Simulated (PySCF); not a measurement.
## Single-point calculation, with input and output: CH3NSi2

- system: CH3NSi2
- method: RKS B3LYP-D4/def2-TZVPP, density fitting (PySCF 2.14.0)

The geometry comes from this level: PBE0-D4/def2-TZVP.

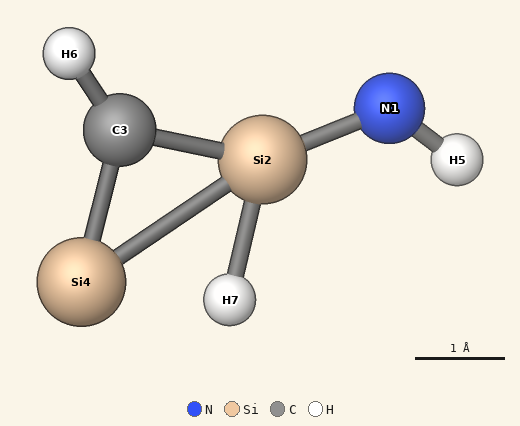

*The input geometry (ball-and-stick view, seen at a tilt; atoms are numbered from 1 in the order of the input).*

Bond lengths as drawn: C–H 1.08 Å, C–Si 1.73 to 1.78 Å, H–N 1.01 Å, H–Si 1.63 Å, N–Si 1.59 Å and Si–Si 2.51 Å.

### The input
```python
import json, numpy as np
from pyscf import gto, scf, dft, mp, cc
EV, BOHR = 27.211386245988, 0.529177210903
mol = gto.M(atom="""
N -2.072720 1.094550 0.233822
Si -0.729806 0.254391 0.146348
C 0.828176 -0.078859 0.831606
Si 1.158497 -1.291893 -0.422237
H -2.829467 0.989948 -0.426083
H 1.416683 0.266640 1.667414
H -0.452031 -0.854567 -1.016547
""", basis="def2-tzvpp", charge=0, spin=0, max_memory=4335, verbose=0)
def mean_field(mol, dm=None):
    mf = dft.RKS(mol, xc="b3lypg").density_fit()
    mf.conv_tol = 1e-9; mf.grids.level = 4
    mf.kernel(dm0=dm)
    if not mf.converged: mf = mf.newton().run(mf.mo_coeff, mf.mo_occ)
    assert mf.converged
    return mf
def d4(mol):
    from pyscf.dispersion.dftd4 import DFTD4Dispersion
    real = gto.M(atom=[(mol.atom_pure_symbol(i), mol.atom_coord(i)) for i in range(7)], unit='B', charge=mol.charge, spin=None, basis='def2-svp', verbose=0)
    r = DFTD4Dispersion(real, xc="b3lyp", atm=True).get_dispersion(grad=True); return r["energy"], r["gradient"]
def energy_and_gradient(mol, dm=None):
    mf = mean_field(mol, dm); e, g = d4(mol)
    return mf, (mf.e_tot + e) * EV, (mf.nuc_grad_method().kernel()[:7] + g) * EV / BOHR
out = {}
mf = mean_field(mol); e = d4(mol)[0]
out.update(energy=(mf.e_tot + e) * EV, converged=True, dispersion=e * EV)
out['s2'] = mf.spin_square()[0]; out['nelec'] = mol.nelec
print(f"Total energy {out['energy']:.6f} eV, <S^2> {out['s2']:.4f}")
json.dump(out, open("out.json", "w"), default=float)
```

Hardware: 2 threads of Oxide Virtual Turin-like, 27 GiB of memory available, shared host.

Run as:
```bash
OMP_NUM_THREADS=2 python run.py
```

### What the program printed
```
Total energy -18331.404412 eV, <S^2> 0.0000
```

### Results in brief

```csv
quantity,value
outcome,converged
total energy,−18331.4044 eV
dispersion energy,−0.3005 eV
wall time,15 s (CPU time 28 s)
peak memory,0.7 GiB
```
